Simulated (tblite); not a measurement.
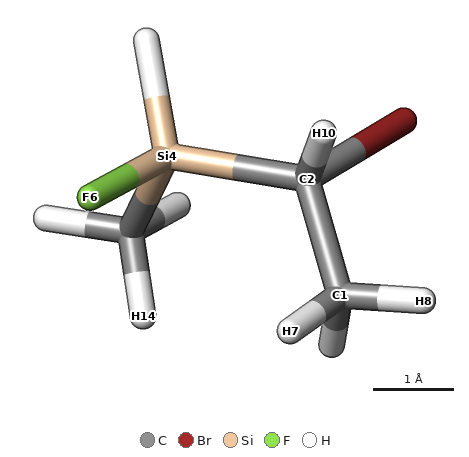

Fig. 1: The structure as given in the input (stick view, seen at a tilt; atoms are numbered from 1 in the order of the input).

Geometry relaxation of C3H8BrFSi

System: C3H8BrFSi.
Method: GFN2-xTB geometry optimisation, gas phase (tblite 0.8.0).

It belongs to a series of runs on one base structure; here: constitutional isomer.

### Output
```
step      E/eV     max force
  0    -574.18995    1.520
  1    -574.24169    0.406
  2    -574.25156    0.218
  3    -574.25593    0.205
  4    -574.26263    0.218
  5    -574.26696    0.202
  6    -574.27076    0.157
  7    -574.27350    0.139
  8    -574.27533    0.108
  9    -574.27615    0.057
 10    -574.27655    0.058
 11    -574.27687    0.042
 12    -574.27720    0.051
 13    -574.27747    0.047
 14    -574.27766    0.036
 15    -574.27784    0.031
 16    -574.27803    0.043
 17    -574.27822    0.045
 18    -574.27836    0.031
 19    -574.27846    0.024
 20    -574.27857    0.035
 21    -574.27873    0.041
 22    -574.27891    0.046
 23    -574.27909    0.040
 24    -574.27923    0.036
 25    -574.27936    0.042
 26    -574.27949    0.036
 27    -574.27961    0.041
 28    -574.27971    0.031
 29    -574.27978    0.022
 30    -574.27984    0.023
 31    -574.27991    0.028
 32    -574.27998    0.032
 33    -574.28004    0.020
 34    -574.28007    0.014
 35    -574.28010    0.013
 36    -574.28012    0.019
 37    -574.28015    0.017
 38    -574.28017    0.013
 39    -574.28019    0.013
 40    -574.28021    0.015
 41    -574.28024    0.019
 42    -574.28027    0.015
 43    -574.28030    0.012
 44    -574.28033    0.011
 45    -574.28035    0.018
 46    -574.28038    0.018
 47    -574.28041    0.016
 48    -574.28044    0.015
 49    -574.28046    0.013
 50    -574.28048    0.012
 51    -574.28050    0.014
 52    -574.28052    0.017
 53    -574.28055    0.014
 54    -574.28057    0.015
 55    -574.28059    0.014
 56    -574.28061    0.019
 57    -574.28065    0.024
 58    -574.28069    0.019
 59    -574.28072    0.014
 60    -574.28074    0.013
 61    -574.28077    0.021
 62    -574.28081    0.029
 63    -574.28087    0.028
 64    -574.28092    0.015
 65    -574.28095    0.014
 66    -574.28097    0.011
 67    -574.28100    0.017
 68    -574.28103    0.016
 69    -574.28107    0.016
 70    -574.28111    0.014
 71    -574.28114    0.013
 72    -574.28117    0.014
 73    -574.28119    0.014
 74    -574.28120    0.014
 75    -574.28123    0.014
 76    -574.28126    0.016
 77    -574.28129    0.018
 78    -574.28131    0.016
 79    -574.28134    0.009
```

### Trajectory as extended XYZ (Å, eV, eV/Å), 8 of the 80 frames kept, from step=0 to step=79
```
14
Properties=species:S:1:pos:R:3:forces:R:3 step=0 energy=-574.18995
C     1.6213   -0.6017    0.6392   -0.2830   0.1520   0.1820
C     0.9976   -0.0828   -0.6678    1.1950  -0.7080   0.6180
Br    0.6497   -1.6443   -1.8100   -0.1100  -0.0220  -0.1490
Si   -0.5594    0.9202   -0.5161   -1.1000   0.4430  -0.7290
C    -1.9190    0.0215    0.3859   -0.5760  -0.3170   0.1450
F    -0.2160    2.2305    0.3417    0.2280   0.3570   0.1430
H     1.8703    0.2346    1.3038   -0.1130  -0.0840  -0.2240
H     2.5386   -1.1585    0.4517   -0.0370   0.0100  -0.1000
H     0.9345   -1.2652    1.1852    0.1400   0.2180  -0.2710
H     1.7507    0.4871   -1.2027    0.1900   0.0330  -0.1590
H    -1.0357    1.3532   -1.8471    0.2760  -0.0010   0.3080
H    -2.7996    0.6633    0.4935    0.2570  -0.1760   0.0390
H    -2.2363   -0.8712   -0.1559    0.0370   0.1060   0.1240
H    -1.5974   -0.2873    1.3765   -0.1050  -0.0100   0.0750
14
Properties=species:S:1:pos:R:3:forces:R:3 step=11 energy=-574.27687
C     1.6222   -0.5947    0.6432   -0.0070  -0.0030   0.0020
C     1.0354   -0.0875   -0.6584   -0.0240   0.0260  -0.0050
Br    0.6305   -1.6301   -1.8315   -0.0050  -0.0260  -0.0330
Si   -0.5891    0.9196   -0.5320    0.0230  -0.0100   0.0260
C    -1.9455   -0.0024    0.4023    0.0020  -0.0110   0.0080
F    -0.1858    2.2451    0.3085    0.0090  -0.0050   0.0020
H     1.8557    0.2504    1.2883   -0.0190   0.0360   0.0020
H     2.5388   -1.1549    0.4644    0.0250  -0.0170   0.0040
H     0.9233   -1.2462    1.1623   -0.0370  -0.0080   0.0190
H     1.7960    0.4671   -1.2103   -0.0270   0.0120  -0.0120
H    -0.9769    1.3971   -1.8494    0.0220   0.0120  -0.0090
H    -2.8179    0.6332    0.5208    0.0000   0.0130  -0.0110
H    -2.2603   -0.8957   -0.1279    0.0090  -0.0220  -0.0090
H    -1.6271   -0.3015    1.3975    0.0320   0.0020   0.0150
14
Properties=species:S:1:pos:R:3:forces:R:3 step=23 energy=-574.27909
C     1.6061   -0.5919    0.6418    0.0080   0.0070  -0.0020
C     1.0278   -0.0930   -0.6664    0.0000  -0.0270  -0.0290
Br    0.6307   -1.6360   -1.8468   -0.0030   0.0050   0.0120
Si   -0.5870    0.9216   -0.5335   -0.0100   0.0000   0.0000
C    -1.9349   -0.0074    0.4056   -0.0100  -0.0060   0.0060
F    -0.1712    2.2343    0.3210    0.0010   0.0010  -0.0020
H     1.8303    0.2654    1.2744   -0.0090   0.0060   0.0280
H     2.5268   -1.1511    0.4799    0.0100  -0.0110  -0.0110
H     0.9040   -1.2389    1.1645   -0.0140   0.0160  -0.0100
H     1.7848    0.4650   -1.2191    0.0160  -0.0060   0.0070
H    -0.9543    1.4155   -1.8517   -0.0120   0.0070   0.0190
H    -2.8126    0.6212    0.5223   -0.0100   0.0020  -0.0120
H    -2.2408   -0.9087   -0.1167    0.0040  -0.0050  -0.0100
H    -1.6105   -0.2963    1.4025    0.0290   0.0110   0.0040
14
Properties=species:S:1:pos:R:3:forces:R:3 step=34 energy=-574.28007
C     1.5945   -0.5879    0.6407    0.0010   0.0000  -0.0040
C     1.0277   -0.0947   -0.6757    0.0020  -0.0020   0.0020
Br    0.6283   -1.6436   -1.8450   -0.0060   0.0010   0.0010
Si   -0.5842    0.9256   -0.5377   -0.0040   0.0000   0.0020
C    -1.9247   -0.0112    0.4041   -0.0020  -0.0010   0.0090
F    -0.1607    2.2269    0.3304    0.0010   0.0060  -0.0030
H     1.8115    0.2706    1.2755   -0.0030  -0.0110  -0.0010
H     2.5159   -1.1498    0.4892   -0.0090   0.0010   0.0030
H     0.8829   -1.2309    1.1559    0.0110   0.0050  -0.0020
H     1.7915    0.4553   -1.2271    0.0000   0.0020   0.0050
H    -0.9629    1.4375   -1.8441   -0.0020   0.0050  -0.0080
H    -2.8109    0.6061    0.5174   -0.0020   0.0040  -0.0110
H    -2.2201   -0.9218   -0.1084    0.0140   0.0000  -0.0010
H    -1.5896   -0.2824    1.4026   -0.0010  -0.0080   0.0080
14
Properties=species:S:1:pos:R:3:forces:R:3 step=45 energy=-574.28035
C     1.5904   -0.5892    0.6407   -0.0020   0.0010  -0.0080
C     1.0263   -0.0946   -0.6760   -0.0080   0.0160   0.0000
Br    0.6192   -1.6421   -1.8439   -0.0010  -0.0020  -0.0040
Si   -0.5827    0.9302   -0.5371   -0.0030   0.0070   0.0030
C    -1.9178   -0.0127    0.4062   -0.0040   0.0010  -0.0020
F    -0.1564    2.2344    0.3255    0.0010   0.0020   0.0030
H     1.8066    0.2682    1.2770    0.0040  -0.0060  -0.0010
H     2.5110   -1.1517    0.4891    0.0020  -0.0050   0.0090
H     0.8775   -1.2316    1.1542    0.0060  -0.0030   0.0020
H     1.7919    0.4530   -1.2270    0.0020  -0.0020   0.0000
H    -0.9677    1.4447   -1.8412    0.0050  -0.0070   0.0000
H    -2.8112    0.5961    0.5069   -0.0090  -0.0020  -0.0040
H    -2.1975   -0.9285   -0.1058   -0.0020  -0.0050   0.0050
H    -1.5903   -0.2769    1.4092    0.0070   0.0060  -0.0020
14
Properties=species:S:1:pos:R:3:forces:R:3 step=56 energy=-574.28061
C     1.5884   -0.5923    0.6402   -0.0030   0.0000  -0.0010
C     1.0246   -0.0915   -0.6741   -0.0060   0.0010  -0.0100
Br    0.6075   -1.6341   -1.8459    0.0050  -0.0020  -0.0010
Si   -0.5820    0.9367   -0.5358   -0.0190   0.0010   0.0020
C    -1.9148   -0.0118    0.4064    0.0020  -0.0050  -0.0010
F    -0.1550    2.2420    0.3248   -0.0050  -0.0040  -0.0020
H     1.8076    0.2622    1.2791    0.0050   0.0010   0.0030
H     2.5072   -1.1578    0.4881    0.0030  -0.0010  -0.0040
H     0.8745   -1.2344    1.1523   -0.0040  -0.0030   0.0030
H     1.7913    0.4533   -1.2260    0.0090   0.0020   0.0010
H    -0.9661    1.4447   -1.8431    0.0060  -0.0010   0.0090
H    -2.8212    0.5803    0.4927    0.0140   0.0020  -0.0030
H    -2.1740   -0.9394   -0.0956    0.0010  -0.0010   0.0030
H    -1.5887   -0.2583    1.4146   -0.0070   0.0100   0.0000
14
Properties=species:S:1:pos:R:3:forces:R:3 step=68 energy=-574.28103
C     1.5864   -0.5986    0.6368    0.0030   0.0000   0.0040
C     1.0248   -0.0873   -0.6743    0.0040  -0.0110  -0.0040
Br    0.6065   -1.6238   -1.8543    0.0030   0.0010  -0.0050
Si   -0.5826    0.9386   -0.5354   -0.0140  -0.0030   0.0050
C    -1.9118   -0.0121    0.4094   -0.0070  -0.0010   0.0030
F    -0.1677    2.2456    0.3282    0.0070  -0.0020  -0.0010
H     1.8145    0.2508    1.2795    0.0020   0.0020   0.0010
H     2.5005   -1.1703    0.4786   -0.0020   0.0000   0.0060
H     0.8685   -1.2371    1.1482    0.0010   0.0000  -0.0040
H     1.7946    0.4580   -1.2215    0.0020   0.0050  -0.0020
H    -0.9607    1.4475   -1.8436   -0.0050  -0.0010   0.0020
H    -2.8296    0.5666    0.4616    0.0070  -0.0080   0.0020
H    -2.1461   -0.9603   -0.0661    0.0070   0.0140   0.0040
H    -1.5979   -0.2181    1.4307   -0.0090   0.0060  -0.0090
14
Properties=species:S:1:pos:R:3:forces:R:3 step=79 energy=-574.28134
C     1.5838   -0.6038    0.6334   -0.0020  -0.0030  -0.0030
C     1.0261   -0.0865   -0.6775   -0.0010   0.0080   0.0040
Br    0.6160   -1.6153   -1.8707    0.0020   0.0060   0.0070
Si   -0.5828    0.9387   -0.5330    0.0040  -0.0030   0.0000
C    -1.9112   -0.0096    0.4149   -0.0030  -0.0030   0.0030
F    -0.1607    2.2445    0.3291    0.0020  -0.0020  -0.0020
H     1.8174    0.2426    1.2783   -0.0070  -0.0010  -0.0050
H     2.4942   -1.1815    0.4764    0.0020  -0.0010  -0.0030
H     0.8605   -1.2385    1.1417    0.0000  -0.0040   0.0040
H     1.7962    0.4652   -1.2180    0.0000  -0.0010  -0.0010
H    -0.9676    1.4477   -1.8391    0.0000   0.0000   0.0000
H    -2.8418    0.5500    0.4321    0.0040  -0.0020  -0.0020
H    -2.1160   -0.9756   -0.0375    0.0000   0.0030   0.0040
H    -1.6147   -0.1785    1.4479    0.0010   0.0010  -0.0050
```

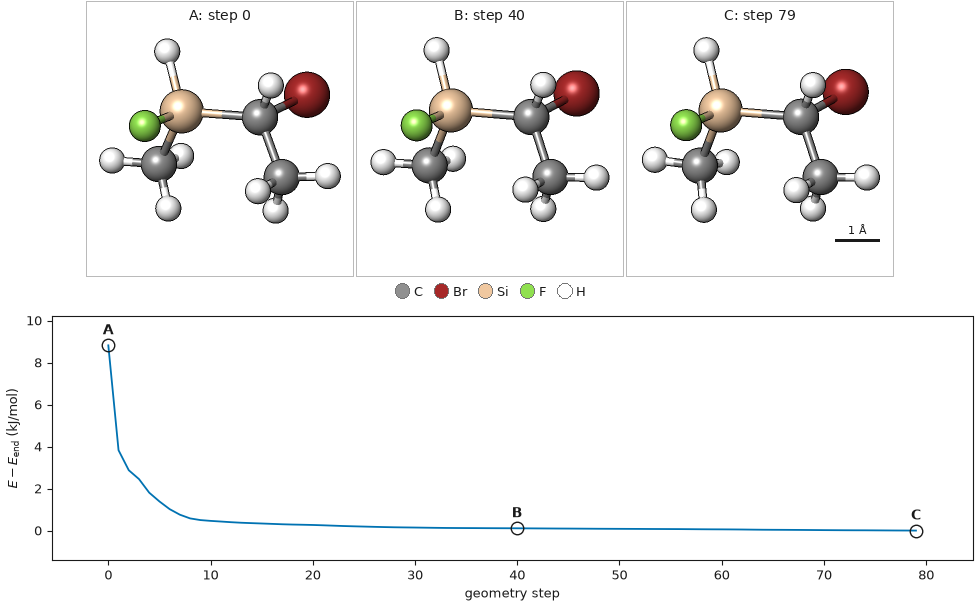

Fig. 2: Frames of the relaxation (ball-and-stick view, seen at a tilt) above the curves, on which the letters mark them (steps are counted from 0).

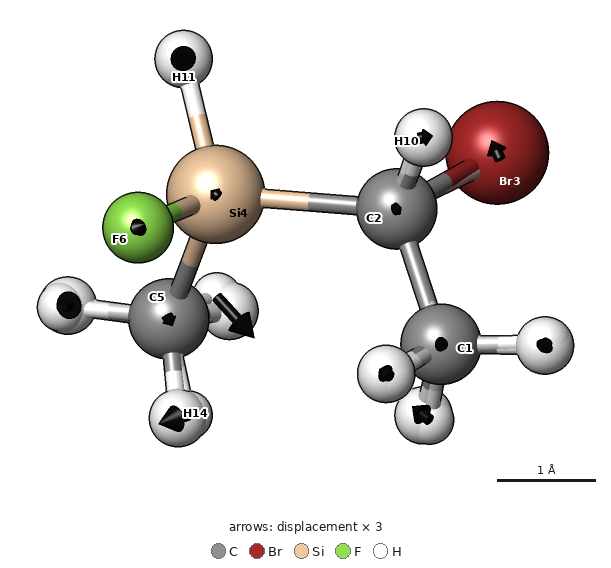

Fig. 3: Start (faint) and end (solid) with the displacements as black arrows, magnified 3 times (ball-and-stick view, seen at a tilt). The two geometries are laid on each other by the best rigid fit. The largest move after the best rigid fit is that of H13, 0.20 Å. Largest moves by element: H 0.20 Å, Br 0.08 Å, F 0.06 Å, C 0.04 Å, Si 0.03 Å. Distances before and after: C2–Si4 1.858 → 1.913 Å, Si4–H11 1.478 → 1.454 Å, Si4–C5 1.863 → 1.887 Å, C1–C2 1.538 → 1.516 Å. Among the angles that change: C5–Si4–H11 110.0° → 116.2°, C2–Si4–F6 107.8° → 104.6°, F6–Si4–H11 108.1° → 105.4°. The energy falls by 8.82 kJ/mol in 79 geometry steps. Largest force component: 1.2 eV/Å at the start, 0.008 eV/Å at the end. (Atoms are counted from 1 in the order of the input.)

This output came from the following input.

### Input
```
{"job": {"kind": "relax", "xc": "GFN2-xTB", "basis": "xTB"}, "charge": 0, "multiplicity": 1}
C      1.621300    -0.601700     0.639200
C      0.997600    -0.082800    -0.667800
Br     0.649700    -1.644300    -1.810000
Si    -0.559400     0.920200    -0.516100
C     -1.919000     0.021500     0.385900
F     -0.216000     2.230500     0.341700
H      1.870300     0.234600     1.303800
H      2.538600    -1.158500     0.451700
H      0.934500    -1.265200     1.185200
H      1.750700     0.487100    -1.202700
H     -1.035700     1.353200    -1.847100
H     -2.799600     0.663300     0.493500
H     -2.236300    -0.871200    -0.155900
H     -1.597400    -0.287300     1.376500
```

The first line tells a small driver script what to run in tblite; the rest is the geometry in Å.

Launch command:
```bash
OMP_NUM_THREADS=1 python <driver script> task.json out
```

### Summary

```json
{"quantity": "outcome", "value": "converged"}
{"quantity": "total energy", "value": "−574.2813 eV"}
{"quantity": "hardware", "value": "1 CPU thread, shared host"}
{"quantity": "wall time", "value": "0.8 s"}
{"quantity": "peak memory", "value": "0.18 GiB"}
```

Hardware used: one thread of Arm Neoverse N1. The machine was shared with other jobs.
